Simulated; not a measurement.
**ZnNi3B: relaxing a made-up structure**

Starting from a made-up structure for ZnNi3B, the aim is the relaxed cell, its shortest contacts and, where a second run follows, its electronic structure.

Main program and level: unnamed code; DFT, PBEsol, plane-wave PAW, files of the set soft_1, scalar-relativistic, ferromagnetic start, cell and ions relaxed at zero pressure; PAW set soft_1, in the first sound run; inputs show where later runs differ.

## 1. Set-up

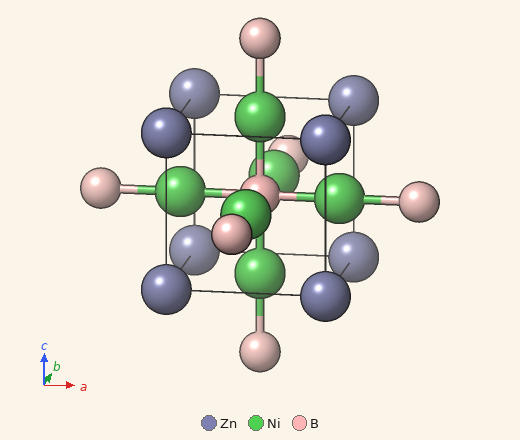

Start, viewed slightly off an axis; zinc blue, nickel green, boron pink. Some periodic images of atoms are drawn too.

## 2. Relaxation of the guess

The guess takes its coordinates from another compound and its volume from a rule, so the cell and any free coordinates are relaxed together.

Input file input.yaml:

```yaml
crystal:
  lattice:
    - [3.408, 0.0, 0.0]
    - [0.0, 3.408, 0.0]
    - [0.0, 0.0, 3.408]
  atoms:
    - { symbol: Zn, position: [0.0, 0.0, 0.0] }
    - { symbol: Ni, position: [0.5, 0.5, 0.0], spin: 1.0 }
    - { symbol: Ni, position: [0.5, 0.0, 0.5], spin: 1.0 }
    - { symbol: Ni, position: [0.0, 0.5, 0.5], spin: 1.0 }
    - { symbol: B, position: [0.5, 0.5, 0.5] }
magnetization:
  spin_polarized: true
kpoints:
  mp_grid: { grid: [8, 8, 8] }
scf:
  occupations: { method: fermi_dirac, width: 0.05 }
hamiltonian:
  xc: pbesol
  pseudopotentials: { kind: paw, paw: { folder: soft_1 }, xc_functional: pbe }
relax:
  f_tol: 0.015
  max_steps: 70
  cell: {}
output:
  forces: true
  stress: true
```

Launch:

```bash
$ dft run input.yaml --threads 4 --pin off --max-ram 8192MiB --backend cpu --events-out ev --progress --plain --runs-dir out
```

Numbers of over 12 decimals in the logs are rounded to 6 here.

The program printed:

```text
Engine: dft, x86_64-unknown-linux-gnu
Pseudopotentials: kind: paw
Pseudopotential: Zn, paw, valence charge 12, recommended cutoff 420 eV (normal), soft_1/Zn.paw
Pseudopotential: Ni, paw, valence charge 18, recommended cutoff 420 eV (normal), soft_1/Ni.paw
Pseudopotential: B, paw, valence charge 3, recommended cutoff 420 eV (normal), soft_1/B.paw
Functional definition: PBEsol
  exchange = pbesol_x
  correlation = pbesol_c
Crystal: 5 atoms, lattice volume = 39.582 Å³
Basis set: ecut = 420 eV, 751 PW (Γ), exchange–correlation on 48×48×48 points (8 copies of the dense FFT grid, shifted against one another)
Bands: 44, of which v1, the nominal top of the filled ones, is band 35 counted from 1 (34 counted from 0)
Symmetry: 48 space group operations
Space group: Pm-3m (ITA 221), of the structure as read, at distance tolerance 3.4e-5 Å
Magnetic group: BNS 221.92 (UNI 1594), of the structure as read, at distance tolerance 3.4e-5 Å
k-points: 35 of 512
Non-local potential: Zn, projectors of the file, l = 0: 2, l = 1: 2, l = 2: 3, l = 3: 1
Non-local potential: Ni, projectors of the file, l = 0: 3, l = 1: 2, l = 2: 3, l = 3: 1
Non-local potential: B, projectors of the file, l = 0: 2, l = 1: 2, l = 2: 1
PAW form: soft (Blöchl's): semilocal exchange-correlation on the pseudo side does not see the compensation charge
PAW frozen core: Zn, regenerated for the run's functional, and the local potential with it (the file was generated under x = pbe(κ = 0.804, μ = 0.219515), c = pbe(β = 0.066725))
PAW frozen core: Ni, regenerated for the run's functional, and the local potential with it (the file was generated under x = pbe(κ = 0.804, μ = 0.219515), c = pbe(β = 0.066725))
PAW frozen core: B, regenerated for the run's functional, and the local potential with it (the file was generated under x = pbe(κ = 0.804, μ = 0.219515), c = pbe(β = 0.066725))
PAW one-centre angular grid: Zn, 590 points (default); XC on 64 Gauss nodes
PAW one-centre angular grid: Ni, 590 points (default); XC on 64 Gauss nodes
PAW one-centre angular grid: B, 110 points (default); XC on 64 Gauss nodes
Initial density: superposition of atomic densities (chi_scale 0.1, normalization cell)
Starting moments: Σ|m| = 3 μB on 3 of 5 sites
Initial wavefunctions: pseudopotential atomic-orbital guess
Functional: x = pbesol(κ = 0.804, μ = 0.123457), c = pbesol(β = 0.046)
SCF iter   1: F=—  HF=-20844.244942 eV  |F-HF|=—  |Δ(HF+E_count)|=         —  Δρ=1.37e-1 (↑1.37e-1 ↓1.04e-1)  dr2=2.07e1  dr2_m=2.84e-1  M=1.993 μB ∫|m|=2.204 μB  β_m=0.30  ethr=3.10e-3  ⟨swp⟩=6.8  Hψ=13164  notcnv=0  defer=2
Mixer restart at iter 1: flushing history
preconditioner: auto → Kerker (q_TF=auto, 2.993 Å⁻¹)  [metal: Δε(μ)=0.042 eV  Ē_g=11.665 eV  σ=0.050 eV  W_gap=0.20  n_scr=18 (ndim 8)  ℏωp=39.6 eV  f_vac=0.000  D(μ)=2.55/eV (n_scr^D=26)]
spin=Collinear: Kerker preconditioning applied to the charge; magnetization (m = ρ↑ − ρ↓) channel mixes plain (no charge-response kernel on spin).
SCF iter   2: F=—  HF=-20840.537551 eV  |F-HF|=—  |Δ(HF+E_count)|=    3.71e0  Δρ=6.27e-2 (↑6.03e-2 ↓6.27e-2)  dr2=6.38e0  dr2_m=5.87e-1  M=1.538 μB ∫|m|=1.737 μB  β_m=0.37  ethr=3.10e-3  ⟨swp⟩=3.1  Hψ=6109  notcnv=0  defer=189
SCF iter   3: F=—  HF=-20843.059930 eV  |F-HF|=—  |Δ(HF+E_count)|=    2.52e0  Δρ=6.29e-2 (↑4.00e-2 ↓6.29e-2)  dr2=2.53e0  dr2_m=7.30e-1  M=1.076 μB ∫|m|=1.252 μB  β_m=0.44  ethr=3.10e-3  ⟨swp⟩=3.8  Hψ=5898  notcnv=0  defer=186
SCF iter   4: F=—  HF=-20845.421780 eV  |F-HF|=—  |Δ(HF+E_count)|=    2.36e0  Δρ=6.16e-2 (↑1.33e-2 ↓6.16e-2)  dr2=1.82e0  dr2_m=2.99e-1  M=0.702 μB ∫|m|=0.748 μB  β_m=0.62  ethr=3.10e-3  ⟨swp⟩=2.8  Hψ=3931  notcnv=0  defer=206
SCF iter   5: F=—  HF=-20845.838354 eV  |F-HF|=—  |Δ(HF+E_count)|=   4.17e-1  Δρ=3.01e-2 (↑3.01e-2 ↓1.98e-2)  dr2=3.22e-1  dr2_m=3.99e-2  M=0.175 μB ∫|m|=0.198 μB  β_m=0.53  ethr=2.64e-3  ⟨swp⟩=3.2  Hψ=5728  notcnv=0  defer=224
SCF iter   6: F=—  HF=-20845.739556 eV  |F-HF|=—  |Δ(HF+E_count)|=   9.88e-2  Δρ=1.82e-2 (↑1.82e-2 ↓7.98e-3)  dr2=9.92e-2  dr2_m=1.43e-2  M=0.085 μB ∫|m|=0.102 μB  β_m=0.76  ethr=4.67e-4  ⟨swp⟩=2.7  Hψ=5666  notcnv=0  defer=228
SCF iter   7: F=—  HF=-20845.818174 eV  |F-HF|=—  |Δ(HF+E_count)|=         —  Δρ=1.44e-2 (↑7.26e-3 ↓1.44e-2)  dr2=1.28e-1  dr2_m=5.82e-3  M=-0.013 μB ∫|m|=0.014 μB  β_m=0.76  ethr=1.44e-4  ⟨swp⟩=3.0  Hψ=5016  notcnv=0  defer=229
Mixer restart at iter 7: flushing history
SCF iter   8: F=—  HF=-20845.843215 eV  |F-HF|=—  |Δ(HF+E_count)|=   2.50e-2  Δρ=1.15e-2 (↑1.15e-2 ↓9.25e-3)  dr2=6.83e-2  dr2_m=6.62e-4  M=-0.005 μB ∫|m|=0.005 μB  β_m=0.60  ethr=1.44e-4  ⟨swp⟩=3.1  Hψ=6492  notcnv=0  defer=230
SCF iter   9: F=—  HF=-20845.810176 eV  |F-HF|=—  |Δ(HF+E_count)|=   3.30e-2  Δρ=4.29e-3 (↑2.13e-3 ↓4.29e-3)  dr2=1.46e-2  dr2_m=5.29e-4  M=-0.005 μB ∫|m|=0.005 μB  β_m=0.64  ethr=9.90e-5  ⟨swp⟩=3.5  Hψ=6309  notcnv=0  defer=230
SCF iter  10: F=—  HF=-20845.808401 eV  |F-HF|=—  |Δ(HF+E_count)|=   1.77e-3  Δρ=1.32e-3 (↑1.32e-3 ↓9.02e-4)  dr2=9.15e-4  dr2_m=2.34e-5  M=-0.001 μB ∫|m|=0.001 μB  β_m=0.76  ethr=2.11e-5  ⟨swp⟩=2.1  Hψ=4548  notcnv=0  defer=229
SCF iter  11: F=—  HF=-20845.808610 eV  |F-HF|=—  |Δ(HF+E_count)|=   2.08e-4  Δρ=1.13e-3 (↑1.13e-3 ↓1.04e-3)  dr2=7.46e-4  dr2_m=3.27e-6  M=-0.000 μB ∫|m|=0.000 μB  β_m=0.69  ethr=1.33e-6  ⟨swp⟩=2.0  Hψ=4661  notcnv=0  defer=229
SCF iter  12: F=—  HF=-20845.808342 eV  |F-HF|=—  |Δ(HF+E_count)|=   2.68e-4  Δρ=1.67e-4 (↑6.93e-5 ↓1.67e-4)  dr2=8.88e-6  dr2_m=2.40e-6  M=-0.000 μB ∫|m|=0.000 μB  β_m=0.72  ethr=1.08e-6  ⟨swp⟩=2.0  Hψ=4494  notcnv=0  defer=229
SCF iter  13: F=—  HF=-20845.808375 eV  |F-HF|=—  |Δ(HF+E_count)|=   3.31e-5  Δρ=8.79e-5 (↑6.81e-5 ↓8.79e-5)  dr2=5.95e-6  dr2_m=4.49e-8  M=-0.000 μB ∫|m|=0.000 μB  β_m=0.86  ethr=1.29e-8  ⟨swp⟩=2.0  Hψ=5391  notcnv=0  defer=228
SCF iter  14: F=—  HF=-20845.808375 eV  |F-HF|=—  |Δ(HF+E_count)|=   5.33e-8  Δρ=1.10e-5 (↑1.09e-5 ↓1.10e-5)  dr2=1.44e-7  dr2_m=1.54e-9  M=0.000 μB ∫|m|=0.000 μB  β_m=0.93  ethr=8.62e-9  ⟨swp⟩=2.5  Hψ=4550  notcnv=0  defer=228
SCF iter  15: F=—  HF=-20845.808375 eV  |F-HF|=—  |Δ(HF+E_count)|=   1.84e-8  Δρ=5.15e-6 (↑5.14e-6 ↓5.15e-6)  dr2=4.29e-8  dr2_m=2.37e-12  M=-0.000 μB ∫|m|=0.000 μB  β_m=0.95  ethr=2.09e-10  ⟨swp⟩=2.5  Hψ=4977  notcnv=0  defer=228
SCF iter  16: F=-20845.808375 eV  HF=-20845.808375 eV  |F-HF|=4.47e-10  |Δ(HF+E_count)|=   1.05e-8  Δρ=1.27e-6 (↑1.27e-6 ↓1.25e-6)  dr2=7.77e-10  dr2_m=4.40e-12  M=0.000 μB ∫|m|=0.000 μB  ethr=6.22e-11  ⟨swp⟩=2.8  Hψ=10870  notcnv=0
[...]
relax step   6: F+E_penalty+E_count = -20849.24801900 eV  Δ(F+E_penalty+E_count) = +1.742e-5 eV  max|allowed force component| = 1.679e-28 eV/Å  Δτ_max = 0.0000 Å  P = -0.003 GPa  Ω = 52.301 Å³  energy of the carried Pulay correction = -1.474e-2 eV  (8 SCF iters, dr2 threshold 7.81e-8 eV, accepted)
relax step   7: F+E_penalty+E_count = -20849.34035353 eV  Δ(F+E_penalty+E_count) = -9.233e-2 eV  max|allowed force component| = 2.080e-28 eV/Å  Δτ_max = 0.0000 Å  P = +3.511 GPa  Ω = 52.301 Å³  stress off target by 3.51e0 GPa  SCF on the basis re-selected at this cell (its energy is not comparable with the rows above)  (12 SCF iters)
relax step   8: F+E_penalty+E_count = -20849.34955416 eV  Δ(F+E_penalty+E_count) = -9.201e-3 eV  max|allowed force component| = 2.790e-29 eV/Å  Δτ_max = 0.0000 Å  P = +0.654 GPa  Ω = 53.065 Å³  energy of the carried Pulay correction = -6.443e-4 eV  (11 SCF iters, dr2 threshold 5.00e-7 eV, accepted)
relax step   9: F+E_penalty+E_count = -20849.34976935 eV  Δ(F+E_penalty+E_count) = -2.152e-4 eV  max|allowed force component| = 2.729e-29 eV/Å  Δτ_max = 0.0000 Å  P = +0.054 GPa  Ω = 53.233 Å³  energy of the carried Pulay correction = -8.009e-4 eV  (9 SCF iters, dr2 threshold 5.00e-7 eV, accepted)
relax step  10: F+E_penalty+E_count = -20849.34975770 eV  Δ(F+E_penalty+E_count) = +1.165e-5 eV  max|allowed force component| = 1.693e-29 eV/Å  Δτ_max = 0.0000 Å  P = +0.002 GPa  Ω = 53.249 Å³  energy of the carried Pulay correction = -8.157e-4 eV  (9 SCF iters, dr2 threshold 7.37e-9 eV, accepted)
Basis set: ecut = 420 eV, 1021 PW (Γ), exchange–correlation on 54×54×54 points (8 copies of the dense FFT grid, shifted against one another)
iter 1 solved again at ethr=6.09e-7 eV; its pass at ethr=3.10e-3 eV (dr2=4.20e-4 eV) is discarded
SCF iter   1: F=—  HF=-20849.350488 eV  |F-HF|=—  |Δ(HF+E_count)|=         —  Δρ=6.29e-5 (↑6.29e-5 ↓6.29e-5)  dr2=4.73e-7  dr2_m=1.30e-13  M=0.000 μB ∫|m|=0.000 μB  β_m=0.65  ethr=6.09e-7  ⟨swp⟩=3.0  Hψ=20074  notcnv=0
eigensolver tolerance schedule: the retry pair's looser diagonalisation over-reported the residual by 887.88 of it (diagonalisation noise at 0.21 of the residual, at the tolerance the schedule requests for it); recorded, not acted on — ethr = c·dr2/N_el stays at c = 1.0e-1
preconditioner: auto → none  [metal: Δε(μ)=0.018 eV  Ē_g=10.092 eV  σ=0.050 eV  W_gap=0.09  n_scr=6 (ndim 8)  ℏωp=34.1 eV  f_vac=0.000  D(μ)=3.74/eV (n_scr^D=32)]
SCF iter   2: F=—  HF=-20849.350491 eV  |F-HF|=—  |Δ(HF+E_count)|=   2.30e-6  Δρ=3.78e-5 (↑3.78e-5 ↓3.78e-5)  dr2=1.07e-6  dr2_m=2.33e-13  M=0.000 μB ∫|m|=0.000 μB  β_m=0.57  ethr=6.86e-10  ⟨swp⟩=2.5  Hψ=5863  notcnv=0
SCF iter   3: F=—  HF=-20849.350491 eV  |F-HF|=—  |Δ(HF+E_count)|=   2.72e-7  Δρ=1.97e-5 (↑1.97e-5 ↓1.97e-5)  dr2=3.89e-7  dr2_m=2.98e-14  M=0.000 μB ∫|m|=0.000 μB  β_m=0.48  ethr=6.86e-10  ⟨swp⟩=2.3  Hψ=5372  notcnv=0
SCF iter   4: F=—  HF=-20849.350491 eV  |F-HF|=—  |Δ(HF+E_count)|=   1.15e-7  Δρ=2.65e-6 (↑2.63e-6 ↓2.65e-6)  dr2=7.85e-9  dr2_m=2.99e-14  M=0.000 μB ∫|m|=0.000 μB  β_m=0.41  ethr=5.64e-10  ⟨swp⟩=2.0  Hψ=4628  notcnv=0
SCF iter   5: F=—  HF=-20849.350491 eV  |F-HF|=—  |Δ(HF+E_count)|=  4.55e-10  Δρ=1.40e-6 (↑1.40e-6 ↓1.39e-6)  dr2=8.64e-10  dr2_m=9.12e-15  M=0.000 μB ∫|m|=0.000 μB  β_m=0.43  ethr=1.14e-11  ⟨swp⟩=2.0  Hψ=4610  notcnv=0
SCF iter   6: F=—  HF=-20849.350491 eV  |F-HF|=—  |Δ(HF+E_count)|=   8.41e-8  Δρ=4.92e-7 (↑4.91e-7 ↓4.92e-7)  dr2=8.14e-11  dr2_m=8.09e-15  M=0.000 μB ∫|m|=0.000 μB  β_m=0.47  ethr=1.25e-12  ⟨swp⟩=2.0  Hψ=4644  notcnv=0
SCF iter   7: F=-20849.350491 eV  HF=-20849.350491 eV  |F-HF|=1.09e-11  |Δ(HF+E_count)|=  1.64e-10  Δρ=1.10e-7 (↑1.10e-7 ↓1.08e-7)  dr2=1.43e-11  dr2_m=6.83e-16  M=0.000 μB ∫|m|=0.000 μB  ethr=1.00e-12  ⟨swp⟩=3.2  Hψ=11153  notcnv=0
the starting moments were not kept: the SCF closed with an absolute magnetisation of 5.5e-8 μB, where they sum to 3 μB in size (3 sites). That is at most 0.1 of that sum. Measured as dr2_m measures the in/out step, that magnetisation stands 2.4e-15 eV from none, at or under the dr2_threshold of 5.0e-11 eV: it is no larger than a step whose dr2_m would equal this threshold.
SCF 11 converged in 7 iterations: F = -20849.350491 eV  dr2 = 1.43e-11
relax step  11: F+E_penalty+E_count = -20849.35049078 eV  Δ(F+E_penalty+E_count) = -7.331e-4 eV  max|allowed force component| = 1.466e-29 eV/Å  Δτ_max = 0.0000 Å  P = -0.025 GPa  Ω = 53.249 Å³  stress off target by 2.46e-2 GPa  SCF on the basis re-selected at this cell (its energy is not comparable with the rows above)  (7 SCF iters)
basis re-selected at this cell: Δ(F+E_penalty+E_count) = -7.331e-4 eV, ΔP = -0.027 GPa vs the last step (what re-selecting the basis moved, of the pressure what is left beyond the Pulay correction that the steps carried, after the strain that the cell walked since its last selection, with what the two solves' SCF thresholds leave and, on support functions, any second-order correction that the steps lacked; it is no measure of the basis error at this ecutwfc). The dense FFT grid was sized anew with the basis: this SCF ran on 27×27×27 points, the steps before it on 25×25×25, so part of this shift can come from that change (see relax.cell in the input reference). [rest of the remark cut]
SCF converged after 7 iterations
Magnetization: 0.0000 μB (34.5000 up, 34.5000 down)
Absolute magnetization: 0.0000 μB (∫|ρ↑−ρ↓|, with the PAW one-centre terms)
Spin contamination: 0.0000 ħ² per cell (⟨S²⟩ above its minimum at these occupations)
Per-site moments (μB) at R_I (Å): [(4.848186705923344e-10, 1.097349), (1.5736673303841507e-8, 0.775943), (1.5736672974065365e-8, 0.775943), (1.57366732048695e-8, 0.775943), (-6.86598575751593e-10, 0.775943)]
Free energy (F): -20849.350491 eV
Harris-Foulkes:  -20849.350491 eV  (|F-HF|=1.09e-11)
Internal energy: -20849.320137 eV  (E = F + TS)
E sigma→0 (E₀):  -20849.335314 eV
Entropy (-TS):   -0.030353 eV (-6.071 meV/atom)
Fermi energy:    15.220540 eV
--- Per-component energies (eV) ---
  E_band       = -889.472830
  E_kinetic    = 1223.895804
  E_local      = -10977.969866  (includes V_loc(G=0)·N_el)
  E_nonlocal   = 481.859342
  E_hartree    = 5562.497118
  E_xc         = -449.112669
  E_vxc        = -528.913589  (∫ρ·V_xc dr)
  E_paw        = -6801.328723  (= ΣΔE_a)
  E_vpaw       = -2213.341247  (= ΣTr[D̂ρ^β])
  E_aug_tail   = 0.002048  (compensation charges beyond the density's cutoff)
  E_ewald      = -9890.567125
  E_core_change = 1.403934  (= ΣΔE_core)
  E_smearing   = -0.030353  (= −TS)
  E_closure    = 0.000000  (closes the sum)
  Σ components = -20849.350491   (vs F -20849.350491, Δ=0.00e0)
--- Forces (eV/Å), atoms counted from 1 ---
  atom   1  Zn     0.00000000     0.00000000    -0.00000000
  atom   2  Ni    -0.00000000     0.00000000    -0.00000000
  atom   3  Ni    -0.00000000     0.00000000    -0.00000000
  atom   4  Ni     0.00000000    -0.00000000     0.00000000
  atom   5  B      0.00000000     0.00000000    -0.00000000
  max |Σ_I F_I| component: 1.26e-29 eV/Å
--- Stress (GPa, compression-positive) ---
       -0.024559       0.000000       0.000000
        0.000000      -0.024559       0.000000
        0.000000       0.000000      -0.024559
  P = ⅓ Tr σ = -0.0246 GPa (-0.246 kbar)
--- Relaxed structure (9 steps of the walk, 9 accepted, 2 SCFs on fresh bases) ---
  F+E_penalty+E_count = -20849.35049078 eV   max|allowed force component| = 1.466e-29 eV/Å   (the final SCF, on the basis selected at the relaxed cell)
  cell:  # Å, volume = 53.2485 Å³
    - [3.762147, 0, 0]
    - [0, 3.762147, 0]
    - [0, 0.0, 3.762147]
  atoms:
    - { symbol: Zn, position: [0, 0, 0] }
    - { symbol: Ni, position: [0.5, 0.5, 0] }
    - { symbol: Ni, position: [0.5, 0, 0.5] }
    - { symbol: Ni, position: [0, 0.5, 0.5] }
    - { symbol: B, position: [0.5, 0.5, 0.5] }
```

Elapsed: 32 s, on 4 threads of Intel Xeon at 2.60GHz (Ice Lake), shared host; peak memory 0.52 GiB.

Step by step:

```tsv
step	energy less that of the first step (eV)	largest force component (eV/Å)	pressure (GPa)	volume (Å³)
1	0.0000	0.0000	108.91	39.58
2	-2.1398	0.0000	56.53	43.84
3	-3.3282	0.0000	13.94	49.59
4	-3.4293	0.0000	-3.71	53.12
5	-3.4397	0.0000	0.18	52.26
6	-3.4396	0.0000	0.00	52.30
7*	-3.5320	0.0000	3.51	52.30
8	-3.5412	0.0000	0.65	53.07
9	-3.5414	0.0000	0.05	53.23
10	-3.5414	0.0000	0.00	53.25
11*	-3.5421	0.0000	-0.02	53.25
```

Relaxation steps marked * repeat the geometry before them on a plane-wave basis chosen anew for their cell, so energy and pressure can jump there.

The run keeps the 48 symmetry operations that it works with, so distortions that break them were not tested.

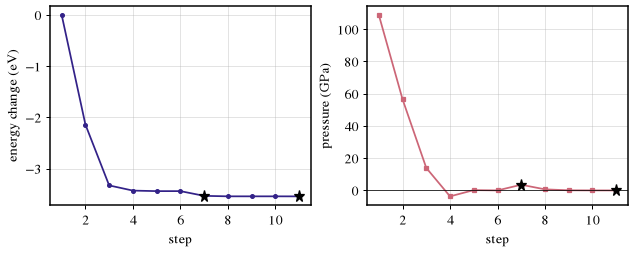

Energy and pressure along the relaxation. Stars mark steps on a basis chosen anew.

```tsv
conventional cell, symmetrised	before	after	change
a (Å)	3.408	3.762	+10.4 %
b (Å)	3.408	3.762	+10.4 %
c (Å)	3.408	3.762	+10.4 %
volume (Å³/atom)	7.92	10.65	+34.5 %
```

Final coordinates:

```cif
data_structure
_symmetry_space_group_name_H-M 'P 1'
_symmetry_Int_Tables_number 1
_cell_length_a 3.7621
_cell_length_b 3.7621
_cell_length_c 3.7621
_cell_angle_alpha 90.000
_cell_angle_beta 90.000
_cell_angle_gamma 90.000
_cell_volume 53.25
loop_
_atom_site_label
_atom_site_type_symbol
_atom_site_fract_x
_atom_site_fract_y
_atom_site_fract_z
_atom_site_occupancy
Zn1 Zn 0.00000 0.00000 0.00000 1
Ni2 Ni 0.50000 0.50000 0.00000 1
Ni3 Ni 0.50000 0.00000 0.50000 1
Ni4 Ni 0.00000 0.50000 0.50000 1
B5 B 0.50000 0.50000 0.50000 1
```

This step gave:

```yaml
free_energy: -20849.3505 eV
energy_at_zero_smearing: -20849.3353 eV
smearing_term_ts: 0.03035 eV
fermi_energy: 15.22 eV
electrons: 69
symmetry_operations: 48
pressure: -0.02456 GPa
```

The shortest distance of each pair, which need not be the same contact before and after:

```tsv
pair	guess (Å)	relaxed (Å)
B–Ni	1.704	1.881
Ni–Zn	2.410	2.660
Ni–Ni	2.410	2.660
B–Zn	2.951	3.258
Zn–Zn	3.408	3.762
```

The relaxation ends with a pressure of -0.02 GPa. No moment survives the cycle: this start ends non-magnetic.

[end of part 1 of 2]

[Logs are printed without paths, hosts, clocks, repeated set-up lines and the standing remarks that a program may print on its own settings, such as how far it seeks lower states.]

[Hosts, paths, dates, database ids (printed as entryN), source tags and the programs' standing remarks are cut or masked in the printed files.]
